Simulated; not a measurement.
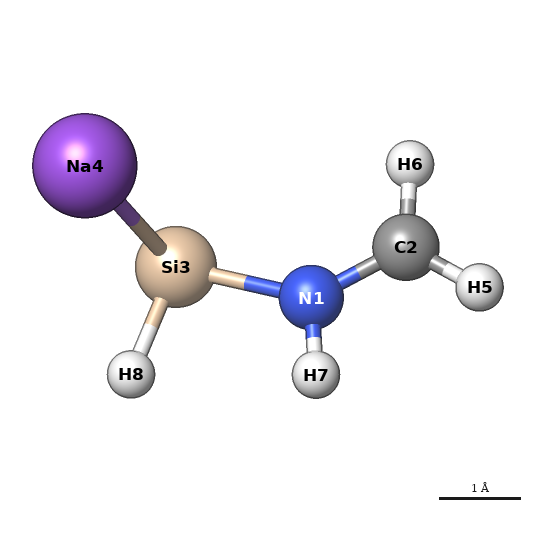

Atoms carry their numbers in the input. The computed structure is the end point of a PBE-D4/def2-SVP optimisation. No frequency run is at hand to confirm it as a minimum.

Give the bond lengths.

```
   bond  length (Å)
  N1–C2       1.326
 N1–Si3       1.866
  N1–H7       1.028
  C2–H5       1.100
  C2–H6       1.102
Si3–Na4       2.797
 Si3–H8       1.556
```

The run behind this (8 atoms in its input) took 22 s of wall time on 2 threads of Arm Neoverse V2. The host was shared, and the program was a development build.
